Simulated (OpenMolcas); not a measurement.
## CH4ClFOSi: excited-state calculation (part 1 of 2)

System: CH4ClFOSi, SMILES C[Si](O)(F)Cl.
Method: MC-PDFT (tBLYP)/ANO-XS-VDZ, DKH2 (OpenMolcas 26.06).

The geometry comes from this level: PBE0-D4/def2-TZVP.

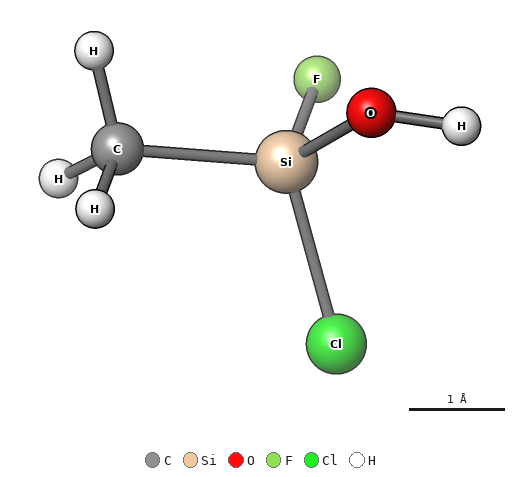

The structure as given in the input (ball-and-stick view, seen at a tilt). Bond lengths as drawn: Cl–Si 2.05 Å, C–H 1.09 Å, C–Si 1.83 Å, F–Si 1.59 Å, H–O 0.96 Å and O–Si 1.62 Å.

## The input
```
&GATEWAY
XBAS
C.ANO-XS-VDZ
Si.ANO-XS-VDZ
O.ANO-XS-VDZ
F.ANO-XS-VDZ
Cl.ANO-XS-VDZ
H.ANO-XS-VDZ
End of Basis
ZMAT
C1
Si2 1 1.833827
O3 2 1.623003 1 109.37458
F4 2 1.591301 3 109.91144 1 121.1767
Cl5 2 2.049106 4 105.19682 3 -118.40923
H6 1 1.091299 2 110.43796 4 177.36712
H7 1 1.09136 6 108.62868 2 121.35095
H8 1 1.092406 6 108.56094 7 117.97176
H9 3 0.958485 2 119.18395 4 -68.62362
End of ZMAT
Finite
&SEWARD
Relativistic = R02E00
GridInput
Grid=UltraFine
End of Grid
&RASSCF
FileOrb = $CurrDir/step2.RasOrb
Spin = 1
Nactel = 4 0 0
Inactive = 27
Ras2 = 5
CIRoot = 3 3 1
OrbListing = Nothing
OrbAppear = Compact
&MCPDFT
KSDFT = T:BLYP
```

Launched with:
```bash
export MOLCAS_MEM=1860
pymolcas step3.input > step3.log
```

## What the program printed
```
--- Start Module: gateway ---

                                              &GATEWAY

                       available to each process: 1.9 GB of memory, 1 thread

++    Symmetry information:
      ---------------------

                    Character Table for C1

                             E
                    a        1  x, y, xy, Rz, z, xz, Ry, yz, Rx, I
--

++    Basis set information:
      ----------------------

      Basis set label: C.ANO-XS...3S2P.

      Electronic valence basis set:
      ------------------
      Associated Effective Charge   6.000000 au
      Associated Actual Charge      6.000000 au
      Nuclear Model: Finite nucleus - Gaussian distribution
        Gaussian exponent, Xi/bohr**(-2):  6.80775E+08

      Shell  nPrim  nBasis  Cartesian Spherical Contaminant
         s       8       3        X
         p       4       2        X

      Basis set label: SI.ANO-XS...4S3P.

      Electronic valence basis set:
      ------------------
      Associated Effective Charge  14.000000 au
      Associated Actual Charge     14.000000 au
      Nuclear Model: Finite nucleus - Gaussian distribution
        Gaussian exponent, Xi/bohr**(-2):  4.34677E+08

      Shell  nPrim  nBasis  Cartesian Spherical Contaminant
         s      11       4        X
         p       7       3        X

      Basis set label: O.ANO-XS...3S2P.

      Electronic valence basis set:
      ------------------
      Associated Effective Charge   8.000000 au
      Associated Actual Charge      8.000000 au
      Nuclear Model: Finite nucleus - Gaussian distribution
        Gaussian exponent, Xi/bohr**(-2):  5.86314E+08

      Shell  nPrim  nBasis  Cartesian Spherical Contaminant
         s       8       3        X
         p       4       2        X

      Basis set label: F.ANO-XS...3S2P.

      Electronic valence basis set:
      ------------------
      Associated Effective Charge   9.000000 au
      Associated Actual Charge      9.000000 au
      Nuclear Model: Finite nucleus - Gaussian distribution
        Gaussian exponent, Xi/bohr**(-2):  5.35469E+08

      Shell  nPrim  nBasis  Cartesian Spherical Contaminant
         s       8       3        X
         p       4       2        X

      Basis set label: CL.ANO-XS...4S3P.

      Electronic valence basis set:
      ------------------
      Associated Effective Charge  17.000000 au
      Associated Actual Charge     17.000000 au
      Nuclear Model: Finite nucleus - Gaussian distribution
        Gaussian exponent, Xi/bohr**(-2):  3.84638E+08

      Shell  nPrim  nBasis  Cartesian Spherical Contaminant
         s      11       4        X
         p       7       3        X

      Basis set label: H.ANO-XS...2S.

      Electronic valence basis set:
      ------------------
      Associated Effective Charge   1.000000 au
      Associated Actual Charge      1.000000 au
      Nuclear Model: Finite nucleus - Gaussian distribution
        Gaussian exponent, Xi/bohr**(-2):  2.12482E+09

      Shell  nPrim  nBasis  Cartesian Spherical Contaminant
         s       4       2        X
--

++    Molecular structure info:
      -------------------------

                    ************************************************
                    **** Cartesian Coordinates / bohr, angstrom ****
                    ************************************************

     Center  Label                x              y              z                     x              y              z
        1      C1               0.000000       0.000000       0.000000              0.000000       0.000000       0.000000
        2      SI2              0.000000       0.000000       3.465431              0.000000       0.000000       1.833827
        3      O3               2.893345       0.000000       4.482896              1.531092       0.000000       2.372246
        4      F4              -1.451691      -2.419016       4.506461             -0.768202      -1.280088       2.384716
        5      CL5             -1.915818       3.036092       4.916672             -1.013807       1.606631       2.601791
        6      H6               0.917209       1.700896      -0.720125              0.485366       0.900076      -0.381074
        7      H7              -1.930535      -0.063705      -0.722740             -1.021595      -0.033711      -0.382458
        8      H8               1.023696      -1.647708      -0.706142              0.541717      -0.871930      -0.373674
        9      H9               3.209588       0.269169       6.245919              1.698441       0.142438       3.305198

                    ***************************************
                    *    InterNuclear Distances / bohr    *
                    ***************************************

               1 C1            2 SI2           3 O3            4 F4            5 CL5           6 H6
    1 C1       0.000000
    2 SI2      3.465431        0.000000
    3 O3       5.335522        3.067031        0.000000
    4 F4       5.316694        3.007123        4.973081        0.000000
    5 CL5      6.087847        3.872249        5.703864        5.490163        0.000000
    6 H6       2.062256        4.610119        5.819759        7.064175        6.448432        0.000000
    7 H7       2.062372        4.612136        7.097360        5.755113        6.435210        3.350145
    8 H8       2.064348        4.600534        5.756443        5.821828        7.886366        3.350327
    9 H9       7.027476        4.255000        1.811274        5.655049        5.974324        7.471989

               7 H7            8 H8            9 H9
    7 H7       0.000000
    8 H8       3.352137        0.000000
    9 H9       8.665673        7.535496        0.000000

                    *******************************************
                    *    InterNuclear Distances / angstrom    *
                    *******************************************

               1 C1            2 SI2           3 O3            4 F4            5 CL5           6 H6
    1 C1       0.000000
    2 SI2      1.833827        0.000000
    3 O3       2.823437        1.623003        0.000000
    4 F4       2.813473        1.591301        2.631641        0.000000
    5 CL5      3.221550        2.049106        3.018355        2.905269        0.000000
    6 H6       1.091299        2.439570        3.079684        3.738200        3.412363        0.000000
    7 H7       1.091360        2.440637        3.755761        3.045475        3.405366        1.772820
    8 H8       1.092406        2.434498        3.046179        3.080779        4.173285        1.772917
    9 H9       3.718780        2.251649        0.958485        2.992523        3.161476        3.954006

               7 H7            8 H8            9 H9
    7 H7       0.000000
    8 H8       1.773875        0.000000
    9 H9       4.585677        3.987613        0.000000

                    **************************************
                    *    Valence Bond Angles / degree    *
                    **************************************
                          Atom centers                 Phi
                      6 H6       1 C1       7 H7       108.63
                      6 H6       1 C1       8 H8       108.56
                      7 H7       1 C1       8 H8       108.64
--

            Nuclear Potential Energy            314.04205093 au

--- Stop Module: gateway /rc=_RC_ALL_IS_WELL_ ---

--- Start Module: seward ---

                                              &SEWARD

                       available to each process: 1.9 GB of memory, 1 thread

               SEWARD will generate:
                  Multipole Moment integrals up to order  2
                  Kinetic Energy integrals
                  Nuclear Attraction integrals (finite nuclei - Gaussian type)
                  One-Electron Hamiltonian integrals
                  Velocity integrals
                  Relativistic Douglas-Kroll-Hess integrals:
                    - Parametrization         : EXP
                    - DKH order of Hamiltonian: 2
                    - DKH order of Properties : 0
                         - multipole moment operators
                         - electric potential operators
                         - contact operators
                  Orbital angular momentum around ( -0.3953   0.5306   3.7758 )
                  Velocity quadrupole around ( -0.3953   0.5306   3.7758 )
                  Two-Electron Repulsion integrals

                   Integrals are discarded if absolute value <: 1.00E-14
                   Integral cutoff threshold is set to       <: 1.00E-16

            Nuclear Potential Energy            314.04205093 au

      Basis set specifications :
      Symmetry species         a
      Basis functions           61

--- Stop Module: seward /rc=_RC_ALL_IS_WELL_ ---

--- Start Module: rasscf ---

                                              &RASSCF

                       available to each process: 1.9 GB of memory, 1 thread

      Header of the ONEINT file:
      --------------------------

      OrdInt status: non-squared

      Cartesian coordinates in angstrom:
      -----------------------------------------------------
      No.  Label        X            Y            Z
      -----------------------------------------------------
       1   C1         0.00000000   0.00000000   0.00000000
       2   SI2        0.00000000   0.00000000   1.83382700
       3   O3         1.53109223   0.00000000   2.37224628
       4   F4        -0.76820184  -1.28008821   2.38471626
       5   CL5       -1.01380733   1.60663058   2.60179071
       6   H6         0.48536599   0.90007558  -0.38107391
       7   H7        -1.02159497  -0.03371134  -0.38245772
       8   H8         0.54171674  -0.87192973  -0.37367416
       9   H9         1.69844107   0.14243824   3.30519816
      -----------------------------------------------------
      Nuclear repulsion energy =  314.04205093

++    Wave function specifications:
      -----------------------------

      Number of closed shell electrons          54
      Number of electrons in active shells       4
      Max number of holes in RAS1 space          0
      Max nr of electrons in RAS3 space          0
      Number of inactive orbitals               27
      Number of active orbitals                  5
      Number of secondary orbitals              29
      Spin quantum number                      0.0
      State symmetry                             1
--

++    Orbital specifications:
      -----------------------

      Symmetry species                           1
                                                 a
      Frozen orbitals                            0
      Inactive orbitals                         27
      Active orbitals                            5
      RAS1 orbitals                              0
      RAS2 orbitals                              5
      RAS3 orbitals                              0
      Secondary orbitals                        29
      Deleted orbitals                           0
      Number of basis functions                 61
--

++    CI expansion specifications:
      ----------------------------

      Number of CSFs                            50
      Number of spin combinations               55
      Number of determinants                   100
      Number of root(s) required                 3
      Root chosen for geometry opt.              3
      CI roots used                              1     2     3
      weights                                0.333 0.333 0.333
      highest root included in the CI            3
      max. size of the explicit Hamiltonian     50
--

++    Optimization specifications:
      ----------------------------

      RASSCF algorithm: Conventional
      Maximum number of macro iterations       200
      Maximum number of SX iterations          100
      Threshold for RASSCF energy            1.000E-08
      Threshold for max MO rotation          1.000E-01
      Threshold for max BLB element          1.000E-04
      Level shift parameter                  5.000E-01
      Make Quasi-Newton update
--

      The MO-coefficients are taken from the file:
      step2.RasOrb
      Title: RASSCF average (pseudo-natural) orbitals

      Total molecular charge    0.00

      ************************************************************************************************************************
      *                                            Wave function control section                                             *
      ************************************************************************************************************************

                                         RASSCF iterations: Energy and convergence statistics
                                         ----------------------------------------------------

          iter iter root      energy       change     param      element    value   shift minimum  type update hh:mm:ss
 Nr of preliminary CI iterations:   1
        1   1    4    0  -964.85336156    0.00E+00  -1.54E-04   27  36 1  5.76E-06   0.26   0.00    SX    NO    0:00:00
        2   1    4    0  -964.85336157   -2.24E-09  -3.83E-05   27  29 1 -3.78E-06   0.26   0.00    SX    NO    0:00:00
        3   1    4    0  -964.85336157   -6.27E-10  -2.41E-05   30  39 1 -3.12E-06   0.26   0.00    SX    NO    0:00:00
        4   1    3    0  -964.85336157   -3.10E-10  -1.75E-05   30  39 1 -2.64E-06   0.26   0.00    SX    NO    0:00:00
      Convergence after  4 iterations
        5   1    3    0  -964.85336157   -1.88E-10  -1.75E-05   30  39 1 -2.25E-06   0.26   0.00    SX    NO    0:00:00

      ************************************************************************************************************************
                                                      Wave function printout:
                       occupation of active orbitals, and spin coupling of open shells (u,d: Spin up or down)
      ************************************************************************************************************************

      Note: transformation to natural orbitals
      has been made, which may change the order of the CSFs.

      printout of CI-coefficients larger than  0.05 for root  1
      energy=    -965.090060
      conf/sym  11111     Coeff  Weight
             1  22000  -0.99404 0.98811
             3  2u0d0   0.05284 0.00279
             7  u200d  -0.05180 0.00268

      printout of CI-coefficients larger than  0.05 for root  2
      energy=    -964.735618
      conf/sym  11111     Coeff  Weight
             2  2ud00  -0.43983 0.19345
             5  u2d00  -0.89524 0.80146

      printout of CI-coefficients larger than  0.05 for root  3
      energy=    -964.734406
      conf/sym  11111     Coeff  Weight
             2  2ud00   0.89526 0.80149
             5  u2d00  -0.43978 0.19340

      Natural orbitals and occupation numbers for root  1
      sym 1:   1.993148   1.993102   0.000376   0.006709   0.006665

      Natural orbitals and occupation numbers for root  2
      sym 1:   0.998104   1.994922   1.000501   0.004905   0.001568

      Natural orbitals and occupation numbers for root  3
      sym 1:   1.994944   0.992686   1.005922   0.001568   0.004880

      ************************************************************************************************************************
      *                                                    Final results                                                     *
      ************************************************************************************************************************

++    Final optimization conditions:
      ------------------------------

      Average CI energy                            -964.85336157
      RASSCF energy for state  3                   -964.73440607
      Super-CI energy                                -0.00000000
      RASSCF energy change                           -0.00000000
      Max change in MO coefficients              -1.479E-05
      Max non-diagonal density matrix element    -1.754E-05
      Maximum BLB matrix element                 -2.254E-06
      (orbital pair  30,  39 in symmetry   1)
      Norm of electronic gradient            8.206E-02
--

      Final state energy(ies):
      ------------------------

::    RASSCF root number  1 Total energy:   -965.09006028
::    RASSCF root number  2 Total energy:   -964.73561836
::    RASSCF root number  3 Total energy:   -964.73440607
      Von Neumann Entropy (Root   1) =  0.06722

      Mulliken population analysis for root number:  1
      -----------------------------------------------

++    Molecular charges:
      ------------------

      Mulliken charges per centre
      ---------------------------

                C1      SI2     O3      F4      CL5     H6      H7      H8      H9
      Total    7.0131 12.0334  8.8786  9.5629 17.5841  0.7831  0.7884  0.7626  0.5938

      N-E     -1.0131  1.9666 -0.8786 -0.5629 -0.5841  0.2169  0.2116  0.2374  0.4062

      Total electronic charge=   58.000000

      Total            charge=   -0.000000
--

      Expectation values of various properties for root number:  1
      -----------------------------------------------------------
```

Cost: the OpenMolcas run behind this (9 atoms in its input) took 8.1 s of wall time on one thread of Intel Xeon 6975P-C (Granite Rapids). The host was shared, so the time is rough.
